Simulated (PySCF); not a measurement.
# C3H6SeSi: core binding energies at several levels of theory, part 3 of 3

PySCF 2.14.0. Atoms count from 0. Earlier steps stand in the parts before.

## (8) Core holes by ΔSCF: SCAN, X2C

What the job is given:

```
{"job": {"kind": "xps", "basis": "def2-TZVP"}, "charge": 0, "multiplicity": 1}
C      2.073105     0.139406     0.172600
C      0.755412    -0.005241     0.307132
C     -0.287699    -0.177059    -0.781271
Si    -1.801285     0.029843     0.342010
Se    -0.208831     0.008795     1.987504
H      2.525985     0.126646    -0.823464
H      2.734812     0.273315     1.031407
H     -0.175055     0.547634    -1.602973
H     -0.243709    -1.189935    -1.215907
H     -2.550591     1.313772     0.203619
H     -2.782087    -1.095120     0.364283
```

With the program's defaults for keys left out, this is: delta-SCF UKS SCAN, def2-TZVP on the ionised atom, pcseg-1 elsewhere, spin-free X2C.

The program printed:

```text
ground state, core basis on atom 0 (C), 134 functions
  cycle   1  E = -2831.30112429  |g| = 4.50e-01
  cycle   2  E = -2831.24472760  |g| = 6.08e-01
  cycle   3  E = -2831.35699568  |g| = 8.25e-02
  cycle   4  E = -2831.35919926  |g| = 3.91e-02
  cycle   5  E = -2831.35967342  |g| = 1.29e-02
  cycle   6  E = -2831.35971644  |g| = 5.14e-03
  cycle   7  E = -2831.35972096  |g| = 2.29e-03
  cycle   8  E = -2831.35972349  |g| = 6.04e-04
  cycle   9  E = -2831.35972107  |g| = 1.84e-04
  E(ground) = -2831.40592442 Eh
hole in C 1s of atom 0
  cycle   1  E = -2820.12339427  |g| = 1.47e+00
  cycle   2  E = -2818.80299642  |g| = 1.91e+00
  cycle   3  E = -2820.36970899  |g| = 7.04e-01
  cycle   4  E = -2820.57167440  |g| = 4.72e-01
  cycle   5  E = -2820.69207686  |g| = 1.18e-01
  cycle   6  E = -2820.69844525  |g| = 3.65e-02
  cycle   7  E = -2820.69930069  |g| = 6.89e-03
  cycle   8  E = -2820.69934520  |g| = 3.74e-03
  cycle   9  E = -2820.69935985  |g| = 2.17e-03
  cycle  10  E = -2820.69936770  |g| = 9.73e-04
  cycle  11  E = -2820.69937145  |g| = 4.25e-04
  E(ion) = -2820.74496082 Eh   <S^2> = 0.7786   hole on atom = 1.000   binding energy = 290.100 eV
ground state, core basis on atom 1 (C), 134 functions
  cycle   1  E = -2831.36332327  |g| = 2.96e-02
  cycle   2  E = -2831.36277226  |g| = 5.25e-02
  cycle   3  E = -2831.36354842  |g| = 1.02e-02
  cycle   4  E = -2831.36357485  |g| = 3.38e-03
  cycle   5  E = -2831.36358304  |g| = 1.56e-03
  cycle   6  E = -2831.36357992  |g| = 2.87e-04
  E(ground) = -2831.40976917 Eh
hole in C 1s of atom 1
  cycle   1  E = -2820.07231626  |g| = 1.49e+00
  cycle   2  E = -2818.07460746  |g| = 2.24e+00
  cycle   3  E = -2820.35469346  |g| = 6.62e-01
  cycle   4  E = -2820.33652197  |g| = 6.54e-01
  cycle   5  E = -2820.62918882  |g| = 2.02e-01
  cycle   6  E = -2820.65183198  |g| = 7.34e-02
  cycle   7  E = -2820.65478901  |g| = 2.68e-02
  cycle   8  E = -2820.65540695  |g| = 1.09e-02
  cycle   9  E = -2820.65566916  |g| = 8.09e-03
  cycle  10  E = -2820.65592294  |g| = 6.11e-03
  cycle  11  E = -2820.65602744  |g| = 3.00e-03
  cycle  12  E = -2820.65604098  |g| = 1.48e-03
  cycle  13  E = -2820.65604061  |g| = 5.61e-04
  cycle  14  E = -2820.65604263  |g| = 2.43e-04
  E(ion) = -2820.70115104 Eh   <S^2> = 0.8597   hole on atom = 1.000   binding energy = 291.396 eV
ground state, core basis on atom 2 (C), 134 functions
  cycle   1  E = -2831.35965346  |g| = 2.03e-02
  cycle   2  E = -2831.35941802  |g| = 3.52e-02
  cycle   3  E = -2831.35973895  |g| = 7.17e-03
  cycle   4  E = -2831.35975148  |g| = 3.13e-03
  cycle   5  E = -2831.35975358  |g| = 4.40e-04
  E(ground) = -2831.40576842 Eh
hole in C 1s of atom 2
  cycle   1  E = -2820.10234741  |g| = 1.48e+00
  cycle   2  E = -2819.07238692  |g| = 1.88e+00
  cycle   3  E = -2820.49737819  |g| = 5.51e-01
  cycle   4  E = -2820.57217751  |g| = 4.17e-01
  cycle   5  E = -2820.66340246  |g| = 8.09e-02
  cycle   6  E = -2820.66571833  |g| = 4.28e-02
  cycle   7  E = -2820.66695274  |g| = 9.64e-03
  cycle   8  E = -2820.66700435  |g| = 4.94e-03
  cycle   9  E = -2820.66702762  |g| = 2.25e-03
  cycle  10  E = -2820.66703515  |g| = 1.37e-03
  cycle  11  E = -2820.66704362  |g| = 1.05e-03
  cycle  12  E = -2820.66704899  |g| = 8.80e-04
  cycle  13  E = -2820.66705784  |g| = 6.31e-04
  cycle  14  E = -2820.66706451  |g| = 3.02e-04
  E(ion) = -2820.71222750 Eh   <S^2> = 0.7724   hole on atom = 1.000   binding energy = 290.986 eV
ground state, core basis on atom 3 (Si), 136 functions
  cycle   1  E = -2831.38559093  |g| = 4.09e-02
  cycle   2  E = -2831.38548010  |g| = 3.68e-02
  cycle   3  E = -2831.38574526  |g| = 1.25e-02
  cycle   4  E = -2831.38578993  |g| = 3.82e-03
  cycle   5  E = -2831.38579186  |g| = 1.03e-03
  cycle   6  E = -2831.38579184  |g| = 3.39e-04
  E(ground) = -2831.39112725 Eh
hole in Si 1s of atom 3
  cycle   1  E = -2762.41564200  |g| = 2.95e+00
  cycle   2  E = -2761.04944142  |g| = 2.19e+00
  cycle   3  E = -2759.21267604  |g| = 2.03e+00
  cycle   4  E = -2763.27151211  |g| = 3.80e-01
  cycle   5  E = -2763.25888217  |g| = 4.26e-01
  cycle   6  E = -2763.35736151  |g| = 1.18e-01
  cycle   7  E = -2763.36530696  |g| = 3.03e-02
  cycle   8  E = -2763.36578984  |g| = 1.38e-02
  cycle   9  E = -2763.36591555  |g| = 3.24e-03
  cycle  10  E = -2763.36592256  |g| = 6.85e-04
  cycle  11  E = -2763.36592211  |g| = 2.94e-04
  E(ion) = -2763.37936977 Eh   <S^2> = 0.7528   hole on atom = 1.000   binding energy = 1850.694 eV
hole in Si 2p of atom 3
  cycle   1  E = -2827.08995190  |g| = 1.19e+00
  cycle   2  E = -2825.61291677  |g| = 1.63e+00
  cycle   3  E = -2826.99913468  |g| = 7.74e-01
  cycle   4  E = -2827.40566709  |g| = 1.44e-01
  cycle   5  E = -2827.40054629  |g| = 1.67e-01
  cycle   6  E = -2827.41995279  |g| = 3.43e-02
  cycle   7  E = -2827.42074719  |g| = 9.27e-03
  cycle   8  E = -2827.42077157  |g| = 6.16e-03
  cycle   9  E = -2827.42079240  |g| = 1.89e-03
  cycle  10  E = -2827.42079231  |g| = 5.77e-04
  cycle  11  E = -2827.42079220  |g| = 2.48e-04
  E(ion) = -2827.43900209 Eh   <S^2> = 0.7539   hole on atom = 1.003   binding energy = 107.543 eV
  2p3/2 = 107.294 eV   2p1/2 = 107.907 eV
```

Run time: 29 s. Hardware: 1 thread of Arm Neoverse V2, shared host; peak memory 0.5 GiB.

Binding energies by hole, beside the orbital energy of the ground state; the difference holds orbital relaxation and, for a density functional, its self-interaction error:

```
       hole  stands for                                         environment  ΔSCF (eV; 2p as the shell's mean)  −ε (eV)   ⟨S²⟩
  C1s on C0          C0                                terminal =CH2 carbon                             290.10    273.4  0.779
  C1s on C1          C1                     fully substituted alkene carbon                  291.40 (doubtful)    274.9  0.860
  C1s on C2          C2                        allylic sp3 CH2 bonded to Si                             290.99    274.0  0.772
Si1s on Si3         Si3  silicon bonded to C, Se, 2 H, in a 4-membered ring                            1850.69   1795.0  0.753
Si2p on Si3         Si3  silicon bonded to C, Se, 2 H, in a 4-membered ring                             107.50     96.9  0.754
```

Doubtful: the ion did not converge, its hole moved, or its ⟨S²⟩ is well above 0.75.

With the spin-orbit splitting: Si3 2p3/2 107.29, 2p1/2 107.91 eV. The table gives each 2p level as the mean over the whole 2p shell (two parts 2p3/2, one part 2p1/2), which differs a little from the single hole in the log.

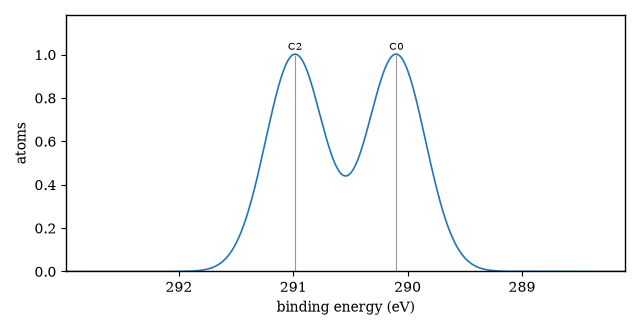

The C1s photoelectron lines, weighted by the number of atoms. Only 2 of the 3 C atoms are covered by sound results. Lines are broadened to a width of 0.60 eV (Gaussian).

## (9) Core-electron binding energies: SCAN, non-relativistic

Same as in step 8 but for these lines:

```diff
@@ -1,2 +1,2 @@
-{"job": {"kind": "xps", "basis": "def2-TZVP"}, "charge": 0, "multiplicity": 1}
+{"job": {"kind": "xps", "x2c": false}, "charge": 0, "multiplicity": 1}
 C      2.073105     0.139406     0.172600
```

With the program's defaults for keys left out, this is: delta-SCF UKS SCAN, pcX-2 on the ionised atom, pcseg-1 elsewhere, non-relativistic.

The program printed:

```text
ground state, core basis on atom 0 (C), 148 functions
  cycle   1  E = -2808.66687689  |g| = 4.49e-01
  cycle   2  E = -2808.60549360  |g| = 6.20e-01
  cycle   3  E = -2808.71910049  |g| = 9.12e-02
  cycle   4  E = -2808.72167074  |g| = 4.43e-02
  cycle   5  E = -2808.72229426  |g| = 1.15e-02
  cycle   6  E = -2808.72232679  |g| = 5.64e-03
  cycle   7  E = -2808.72233332  |g| = 2.61e-03
  cycle   8  E = -2808.72233765  |g| = 5.81e-04
  cycle   9  E = -2808.72233611  |g| = 1.68e-04
  E(ground) = -2808.76561843 Eh
hole in C 1s of atom 0
  cycle   1  E = -2797.48752254  |g| = 1.51e+00
  cycle   2  E = -2796.12110027  |g| = 2.07e+00
  cycle   3  E = -2797.79682503  |g| = 6.60e-01
  cycle   4  E = -2797.90458305  |g| = 5.45e-01
  cycle   5  E = -2798.07607856  |g| = 9.49e-02
  cycle   6  E = -2798.07971366  |g| = 3.92e-02
  cycle   7  E = -2798.08064468  |g| = 8.18e-03
  cycle   8  E = -2798.08069755  |g| = 3.59e-03
  cycle   9  E = -2798.08071090  |g| = 2.20e-03
  cycle  10  E = -2798.08071569  |g| = 1.16e-03
  cycle  11  E = -2798.08071835  |g| = 6.56e-04
  cycle  12  E = -2798.08071842  |g| = 2.87e-04
  E(ion) = -2798.12375373 Eh   <S^2> = 0.7801   hole on atom = 1.000   binding energy = 289.580 eV
ground state, core basis on atom 1 (C), 148 functions
  cycle   1  E = -2808.72535705  |g| = 4.63e-02
  cycle   2  E = -2808.72483032  |g| = 5.10e-02
  cycle   3  E = -2808.72535132  |g| = 2.77e-02
  cycle   4  E = -2808.72553943  |g| = 8.26e-03
  cycle   5  E = -2808.72556202  |g| = 1.88e-03
  cycle   6  E = -2808.72556104  |g| = 3.49e-04
  E(ground) = -2808.76878091 Eh
hole in C 1s of atom 1
  cycle   1  E = -2797.43727378  |g| = 1.52e+00
  cycle   2  E = -2795.37975180  |g| = 2.41e+00
  cycle   3  E = -2797.78661346  |g| = 6.01e-01
  cycle   4  E = -2797.57189238  |g| = 7.81e-01
  cycle   5  E = -2798.01953500  |g| = 1.65e-01
  cycle   6  E = -2798.03347569  |g| = 8.11e-02
  cycle   7  E = -2798.03708950  |g| = 2.18e-02
  cycle   8  E = -2798.03751682  |g| = 1.15e-02
  cycle   9  E = -2798.03777094  |g| = 7.96e-03
  cycle  10  E = -2798.03800573  |g| = 6.06e-03
  cycle  11  E = -2798.03809247  |g| = 3.20e-03
  cycle  12  E = -2798.03810097  |g| = 1.37e-03
  cycle  13  E = -2798.03810471  |g| = 6.38e-04
  cycle  14  E = -2798.03810419  |g| = 2.25e-04
  E(ion) = -2798.08035572 Eh   <S^2> = 0.8618   hole on atom = 1.000   binding energy = 290.847 eV
ground state, core basis on atom 2 (C), 148 functions
  cycle   1  E = -2808.72188650  |g| = 4.08e-02
  cycle   2  E = -2808.72178111  |g| = 2.62e-02
  cycle   3  E = -2808.72177908  |g| = 2.55e-02
  cycle   4  E = -2808.72194141  |g| = 7.42e-03
  cycle   5  E = -2808.72195830  |g| = 5.96e-04
  cycle   6  E = -2808.72195794  |g| = 1.75e-04
  E(ground) = -2808.76515458 Eh
hole in C 1s of atom 2
  cycle   1  E = -2797.46676400  |g| = 1.51e+00
  cycle   2  E = -2796.40652450  |g| = 2.03e+00
  cycle   3  E = -2797.91603325  |g| = 4.94e-01
  cycle   4  E = -2797.94711401  |g| = 4.28e-01
  cycle   5  E = -2798.04436696  |g| = 8.13e-02
  cycle   6  E = -2798.04659079  |g| = 4.00e-02
  cycle   7  E = -2798.04761858  |g| = 1.13e-02
  cycle   8  E = -2798.04769068  |g| = 6.28e-03
  cycle   9  E = -2798.04771919  |g| = 2.22e-03
  cycle  10  E = -2798.04772980  |g| = 1.58e-03
  cycle  11  E = -2798.04773870  |g| = 1.19e-03
  cycle  12  E = -2798.04774667  |g| = 1.02e-03
  cycle  13  E = -2798.04776010  |g| = 7.09e-04
  cycle  14  E = -2798.04776761  |g| = 4.14e-04
  E(ion) = -2798.09032093 Eh   <S^2> = 0.7756   hole on atom = 1.000   binding energy = 290.477 eV
ground state, core basis on atom 3 (Si), 159 functions
  cycle   1  E = -2808.75775175  |g| = 2.50e-02
  cycle   2  E = -2808.75772581  |g| = 1.78e-02
  cycle   3  E = -2808.75778555  |g| = 9.83e-03
  cycle   4  E = -2808.75781551  |g| = 2.96e-03
  cycle   5  E = -2808.75781527  |g| = 8.47e-04
  cycle   6  E = -2808.75781454  |g| = 1.79e-04
  E(ground) = -2808.76114119 Eh
hole in Si 1s of atom 3
  cycle   1  E = -2739.97445350  |g| = 4.32e+00
  cycle   2  E = -2738.64159085  |g| = 2.55e+00
  cycle   3  E = -2736.08190923  |g| = 2.25e+00
  cycle   4  E = -2740.89646099  |g| = 4.71e-01
  cycle   5  E = -2740.93036459  |g| = 4.38e-01
  cycle   6  E = -2741.02400103  |g| = 1.66e-01
  cycle   7  E = -2741.03903139  |g| = 4.04e-02
  cycle   8  E = -2741.03974475  |g| = 2.08e-02
  cycle   9  E = -2741.04003629  |g| = 4.72e-03
  cycle  10  E = -2741.04004800  |g| = 9.64e-04
  cycle  11  E = -2741.04005058  |g| = 3.81e-04
  E(ion) = -2741.05026763 Eh   <S^2> = 0.7530   hole on atom = 1.000   binding energy = 1842.507 eV
hole in Si 2p of atom 3
  cycle   1  E = -2804.46473169  |g| = 1.23e+00
  cycle   2  E = -2803.01305413  |g| = 1.69e+00
  cycle   3  E = -2804.39465876  |g| = 7.65e-01
  cycle   4  E = -2804.78774884  |g| = 1.40e-01
  cycle   5  E = -2804.78242701  |g| = 1.63e-01
  cycle   6  E = -2804.80023597  |g| = 3.60e-02
  cycle   7  E = -2804.80103278  |g| = 1.31e-02
  cycle   8  E = -2804.80109166  |g| = 7.93e-03
  cycle   9  E = -2804.80112412  |g| = 1.77e-03
  cycle  10  E = -2804.80112618  |g| = 6.15e-04
  cycle  11  E = -2804.80112758  |g| = 2.79e-04
  E(ion) = -2804.81630971 Eh   <S^2> = 0.7542   hole on atom = 1.002   binding energy = 107.344 eV
  2p3/2 = 107.092 eV   2p1/2 = 107.711 eV
```

It took 30 s on 1 thread of Arm Neoverse V2, shared host; peak memory 0.57 GiB.

The holes in one table. −ε is the ground-state orbital energy:

```csv
hole,stands for,environment,ΔSCF (eV; 2p as the shell's mean),−ε (eV),⟨S²⟩
C1s on C0,C0,terminal =CH2 carbon,289.58,273.4,0.780
C1s on C1,C1,fully substituted alkene carbon,290.85 (doubtful),274.8,0.862
C1s on C2,C2,allylic sp3 CH2 bonded to Si,290.48,273.9,0.776
Si1s on Si3,Si3,"silicon bonded to C, Se, 2 H, in a 4-membered ring",1842.51,1789.9,0.753
Si2p on Si3,Si3,"silicon bonded to C, Se, 2 H, in a 4-membered ring",107.30,96.9,0.754
```

Doubtful: the ion did not converge, its hole moved, or its ⟨S²⟩ is well above 0.75.

With the spin-orbit splitting: Si3 2p3/2 107.09, 2p1/2 107.71 eV. The table gives each 2p level as the mean over the whole 2p shell (two parts 2p3/2, one part 2p1/2), which differs a little from the single hole in the log.

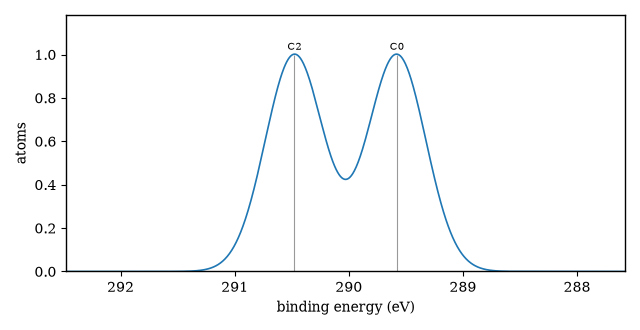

The C1s photoelectron lines, weighted by the number of atoms. Only 2 of the 3 C atoms are covered by sound results. Lines are broadened to a width of 0.60 eV (Gaussian).

## (10) Summary of results

This closing draws on all 3 parts.

| quantity | value |
| --- | --- |
| C1s binding energies, SCAN/pcX-2 (standing for 2 of 3 atoms) | C2 290.58, C0 289.68 eV |
| Si1s binding energies, SCAN/pcX-2 | Si3 1846.85 eV |
| Si2p binding energies, SCAN/pcX-2 | Si3 107.25 eV |
| C1s binding energies, B3LYP/pcX-2 | C1 291.01, C2 290.60, C0 289.80 eV |
| Si1s binding energies, B3LYP/pcX-2 | Si3 1845.47 eV |
| Si2p binding energies, B3LYP/pcX-2 | Si3 107.19 eV |
| C1s binding energies, PBE0/pcX-2 | C1 290.60, C2 290.13, C0 289.28 eV |
| Si1s binding energies, PBE0/pcX-2 | Si3 1844.67 eV |
| Si2p binding energies, PBE0/pcX-2 | Si3 106.90 eV |
| C1s binding energies, PBE/pcX-2 | C1 290.17, C2 289.74, C0 288.86 eV |
| Si1s binding energies, PBE/pcX-2 | Si3 1843.48 eV |
| Si2p binding energies, PBE/pcX-2 | Si3 106.53 eV |
| C1s binding energies, HF/pcX-2 (standing for 1 of 3 atoms) | C0 289.57 eV |
| Si1s binding energies, HF/pcX-2 | Si3 1847.80 eV |
| Si2p binding energies, HF/pcX-2 | Si3 106.75 eV |
| C1s binding energies, SCAN/pcX-1 (standing for 2 of 3 atoms) | C2 290.57, C0 289.70 eV |
| Si1s binding energies, SCAN/pcX-1 | Si3 1846.91 eV |
| Si2p binding energies, SCAN/pcX-1 | Si3 107.41 eV |
| C1s binding energies, SCAN/def2-TZVP (standing for 2 of 3 atoms) | C2 290.99, C0 290.10 eV |
| Si1s binding energies, SCAN/def2-TZVP | Si3 1850.69 eV |
| Si2p binding energies, SCAN/def2-TZVP | Si3 107.50 eV |
| C1s binding energies, SCAN/pcX-2, non-relativistic (standing for 2 of 3 atoms) | C2 290.48, C0 289.58 eV |
| Si1s binding energies, SCAN/pcX-2, non-relativistic | Si3 1842.51 eV |
| Si2p binding energies, SCAN/pcX-2, non-relativistic | Si3 107.30 eV |

**Reading.** Single values in the summary come from the first sound run of each kind (SCAN/pcX-2), which need not be the best level. At SCAN/pcX-2: C2 (allylic sp3 CH2 bonded to Si) binds its C1s electron 0.90 eV more tightly than C0 (terminal =CH2 carbon). Only 2 of the 3 C atoms are covered by sound results. At B3LYP/pcX-2: C1 (fully substituted alkene carbon) binds its C1s electron 1.21 eV more tightly than C0 (terminal =CH2 carbon). At PBE0/pcX-2: C1 (fully substituted alkene carbon) binds its C1s electron 1.32 eV more tightly than C0 (terminal =CH2 carbon). At PBE/pcX-2: The C1s levels kept as sound span 1.31 eV, from C0 (terminal =CH2 carbon) up to C1 (fully substituted alkene carbon). At SCAN/pcX-1: C2 (allylic sp3 CH2 bonded to Si) binds its C1s electron 0.88 eV more tightly than C0 (terminal =CH2 carbon). At SCAN/def2-TZVP: The C1s levels kept as sound span 0.89 eV, from C0 (terminal =CH2 carbon) up to C2 (allylic sp3 CH2 bonded to Si). At SCAN/pcX-2, non-relativistic: The C1s levels kept as sound span 0.90 eV, from C0 (terminal =CH2 carbon) up to C2 (allylic sp3 CH2 bonded to Si).
